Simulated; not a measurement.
# Structure: Tetragonal CuI monolayer

Tetragonal CuI monolayer; a = 3.997 Å in the plane. The picture shows the structure after relaxing cell and atoms with PBE with D3(BJ) dispersion.

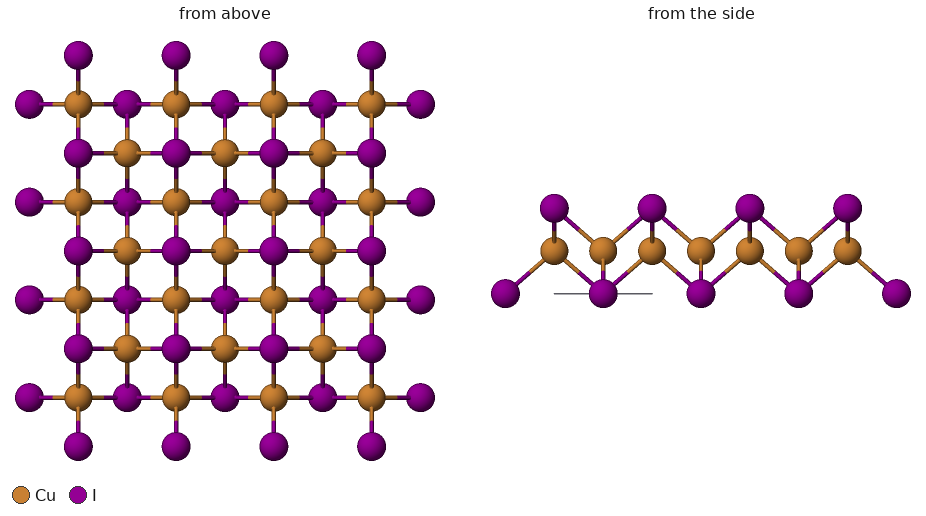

From bottom to top the planes hold I, Cu, I, and the layer measures 3.49 Å from the lowest to the highest nuclei. Each Cu has four I neighbours, 2.65 Å away, at the corners of a distorted tetrahedron.

Run time: 71 s on 2 threads of Arm Neoverse V2, shared host (cell relaxation, PBE-D3(BJ), CuI, 4 atoms, k-mesh 8×8×1, cutoff 420 eV).
